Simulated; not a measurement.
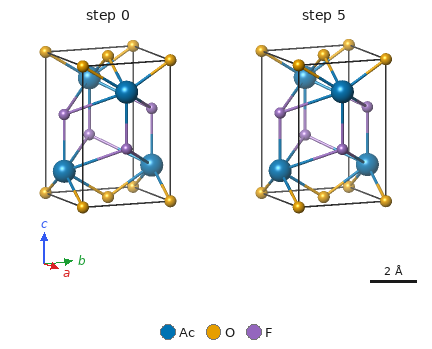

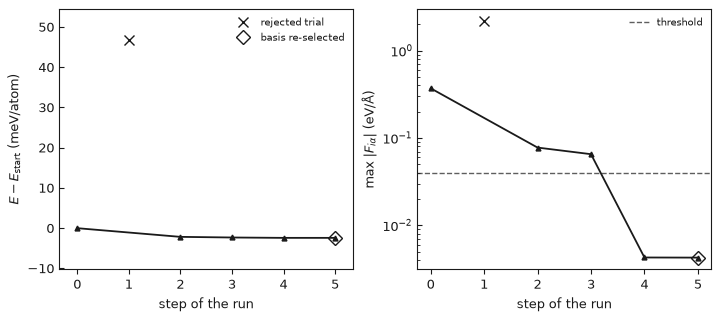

First and last geometry of a relaxation of crystalline AcOF (built on the PbFCl type) (coarse preliminary run), with the history of the run. A ball-and-stick model of the cell of the calculation, seen slightly off an axis.

Case: volume 18.026 Å^3/atom.

Theory: DFT PBE, scalar-relativistic, plane waves, PAW. Set-up: plane-wave cutoff 600 eV; k-point mesh 6 × 6 × 4; occupations gaussian; smearing width 0.05 eV; no spin polarisation; cell relaxed at fixed volume; force threshold 0.04 eV/Å; at most 40 steps.

> Read the history and describe the run.

It converged. The energy falls by 2.4 meV per atom in 3 accepted moves (5 points after the start). The largest force component goes from 0.37 to 0.0043 eV/Å. Pressure: 1.31 GPa at the start and 0.07 GPa at the end. The line search rejected the trial step at point 1 of the run. At 1 point the geometry stayed and the basis and grid were re-selected for the new cell (energy shift of less than 0.05 meV per atom at most each time). The largest moves relative to the cell, 0.036 Å, are those of F atoms. By element the largest moves are F 0.036 Å, Ac 0.019 Å. O stays in place. The drawn cell changes at constant volume: a = b 4.159 → 4.144 Å (−0.4 %), c 6.251 → 6.298 Å (+0.8 %). Near-neighbour distances that change, for instance: Ac–F 2.518 → 2.554 Å, Ac–F 3.166 → 3.139 Å, Ac–O 2.443 → 2.451 Å. The space group stays P4/nmm (No. 129). The run took of the order of 4 core-minutes on a shared host.
